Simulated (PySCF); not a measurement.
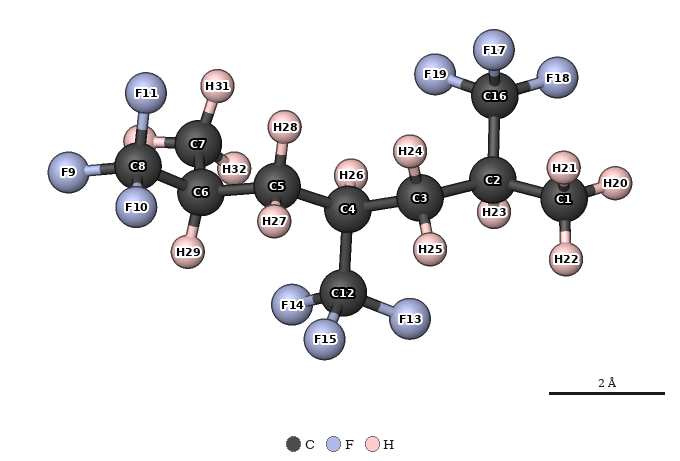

*The structure as given in the input (ball-and-stick view, seen at a tilt; atoms are numbered from 1 in the order of the input).*

NMR shielding calculation of C10H13F9

- system: C10H13F9
- method: GIAO PBE0/6-31G* NMR shielding, non-relativistic, gas phase (PySCF 2.14.0)

The geometry comes from this level: GFN2-xTB. Figures and captions count atoms from 1; the log counts them from 0 in places.

The input:
```
{"job": {"xc": "PBE0", "basis": "6-31G*", "kind": "nmr", "pop": false}, "charge": 0, "multiplicity": 1}
C      3.787553    -0.834758     0.057994
C      2.550461     0.060498    -0.019641
C      1.267415    -0.749775     0.225257
C     -0.020073    -0.102149    -0.320523
C     -1.220897    -0.535589     0.531857
C     -2.569568     0.077306     0.126538
C     -2.575240     1.604785     0.170966
C     -3.626867    -0.450437     1.092288
F     -4.856139    -0.016294     0.786179
F     -3.690236    -1.792015     1.096198
F     -3.395177    -0.081480     2.361210
C     -0.206472    -0.515468    -1.778680
F      0.920693    -0.379044    -2.497248
F     -1.131730     0.218108    -2.415012
F     -0.576680    -1.796833    -1.906031
C      2.683793     1.164702     1.024619
F      2.734759     0.684713     2.275497
F      3.789248     1.898299     0.847291
F      1.653753     2.031679     1.002420
H      4.692970    -0.246001    -0.066378
H      3.829590    -1.341022     1.019747
H      3.749333    -1.579124    -0.731772
H      2.520893     0.553970    -0.995109
H      1.157879    -0.906779     1.299769
H      1.387984    -1.733422    -0.232560
H      0.062913     0.986917    -0.310616
H     -1.299775    -1.625282     0.499374
H     -1.012829    -0.240807     1.563028
H     -2.875214    -0.270478    -0.864789
H     -3.591539     1.977302     0.068117
H     -2.168328     1.960053     1.115033
H     -1.987690     2.010030    -0.646687
```

The first line tells a small driver script what to run in PySCF; the rest is the geometry in Å.

Run as:
```bash
OMP_NUM_THREADS=1 python <driver script> task.json out
```

The program's output:
```
coarse grid: 28696 points
cycle   1  E = -1285.8483642908  dE =  2.982e+00  |g| = 1.511e+00  |ddm| = 5.197e+00
cycle   2  E = -1285.4802630651  dE =  3.681e-01  |g| = 2.179e+00  |ddm| = 2.129e+00
cycle   3  E = -1286.2491673784  dE = -7.689e-01  |g| = 9.781e-02  |ddm| = 1.301e+00
cycle   4  E = -1286.2508727875  dE = -1.705e-03  |g| = 5.238e-02  |ddm| = 1.429e-01
cycle   5  E = -1286.2515429252  dE = -6.701e-04  |g| = 6.322e-03  |ddm| = 5.573e-02
cycle   6  E = -1286.2515513918  dE = -8.467e-06  |g| = 1.829e-03  |ddm| = 8.308e-03
final grid: 286352 points
cycle   7  E = -1286.2253574819  dE = -1.213e-04  |g| = 1.424e-02  |ddm| = 4.944e-02
cycle   8  E = -1286.2253302656  dE =  2.722e-05  |g| = 1.914e-02  |ddm| = 2.781e-02
cycle   9  E = -1286.2254007434  dE = -7.048e-05  |g| = 1.161e-03  |ddm| = 1.513e-02
cycle  10  E = -1286.2254010056  dE = -2.622e-07  |g| = 3.729e-04  |ddm| = 1.128e-03
cycle  11  E = -1286.2254010335  dE = -2.786e-08  |g| = 6.805e-05  |ddm| = 3.191e-04
cycle  12  E = -1286.2254010344  dE = -9.154e-10  |g| = 2.189e-05  |ddm| = 8.199e-05
```

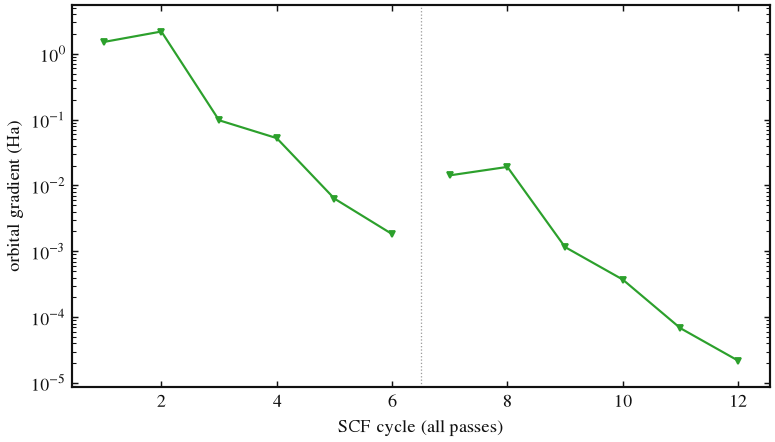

*Convergence of the self-consistent field: orbital gradient against the SCF cycle. The dotted line marks the change from a coarse to the final integration grid.*

The first 6 cycles use a coarse grid, the final grid takes over at cycle 7, and the field converges after 12 cycles in all.

```
converged SCF energy = -1286.2254010344

GIAO shielding tensors (ppm)
atom      isotropic    diamagn.    paramagn.     s11        s22        s33       span
  0 C      179.544     245.536     -65.993    163.941    177.046    197.644     33.703
  1 C      157.279     247.768     -90.489    150.516    154.695    166.626     16.109
  2 C      161.697     250.879     -89.182    143.531    153.224    188.335     44.804
  3 C      157.142     252.803     -95.662    148.282    156.052    167.091     18.808
  4 C      162.567     251.419     -88.852    144.274    161.619    181.809     37.535
  5 C      158.362     244.832     -86.470    146.468    153.716    174.903     28.435
  6 C      182.833     250.201     -67.368    172.979    179.002    196.519     23.541
  7 C       67.229     250.248    -183.019     61.395     65.545     74.746     13.351
  8 F      284.122     466.729    -182.607    203.001    289.161    360.204    157.203
  9 F      284.097     476.227    -192.129    201.397    291.937    358.959    157.562
 10 F      294.783     477.124    -182.341    216.363    309.542    358.444    142.081
 11 C       67.146     246.460    -179.314     60.563     66.979     73.895     13.332
 12 F      277.569     475.651    -198.082    199.368    280.420    352.919    153.551
 13 F      274.082     475.707    -201.625    194.979    275.579    351.688    156.709
 14 F      293.320     476.251    -182.931    214.897    304.784    360.281    145.384
 15 C       66.623     244.564    -177.941     60.343     65.810     73.716     13.372
 16 F      295.373     474.701    -179.328    216.410    309.338    360.370    143.959
 17 F      280.206     466.333    -186.127    200.424    286.111    354.083    153.660
 18 F      280.262     482.837    -202.575    201.149    285.046    354.592    153.443
 19 H       31.042      27.383       3.660     25.537     29.371     38.220     12.683
 20 H       31.333      28.656       2.677     27.536     29.641     36.822      9.286
 21 H       31.438      28.937       2.501     26.357     30.459     37.496     11.139
 22 H       29.828      32.704      -2.876     26.016     30.423     33.045      7.028
 23 H       30.790      35.581      -4.791     25.852     32.807     33.710      7.858
 24 H       30.640      34.953      -4.313     25.597     32.523     33.801      8.205
 25 H       29.644      36.895      -7.251     24.759     30.734     33.437      8.678
 26 H       30.163      35.139      -4.976     24.850     32.389     33.250      8.400
 27 H       30.874      35.963      -5.089     24.707     33.588     34.326      9.619
 28 H       29.951      31.334      -1.383     25.799     31.275     32.778      6.978
 29 H       30.963      30.180       0.783     25.427     29.582     37.881     12.453
 30 H       31.542      32.198      -0.656     28.454     29.602     36.570      8.116
 31 H       31.103      32.162      -1.060     25.963     31.759     35.586      9.622
```

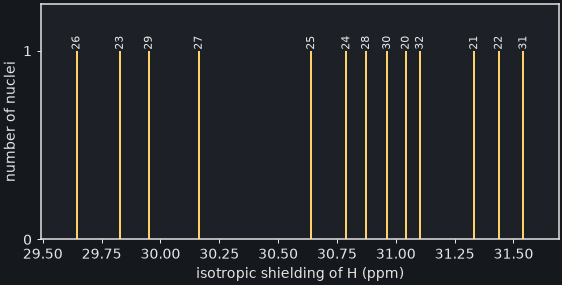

*Isotropic shieldings of the hydrogen nuclei in this fixed geometry, labelled by atom number; shielding grows to the right, so chemical shift grows to the left.*

The least shielded is H26 (29.6 ppm), the most shielded H31 (31.5 ppm).

Summary:

```json
{"quantity": "outcome", "value": "converged"}
{"quantity": "total energy", "value": "−1286.225401 hartree"}
{"quantity": "HOMO", "value": "−9.42 eV"}
{"quantity": "LUMO", "value": "2.53 eV"}
{"quantity": "dipole moment", "value": "1.86 D"}
{"quantity": "isotropic shielding, C", "value": "66.6 to 182.8 ppm"}
{"quantity": "isotropic shielding, F", "value": "274.1 to 295.4 ppm"}
{"quantity": "isotropic shielding, H", "value": "29.6 to 31.5 ppm"}
{"quantity": "hardware", "value": "1 CPU thread, shared host"}
{"quantity": "wall time", "value": "3.5 min"}
{"quantity": "peak memory", "value": "1.8 GiB"}
```

Hardware used: one thread of Arm Neoverse V1. The machine was shared with other jobs.
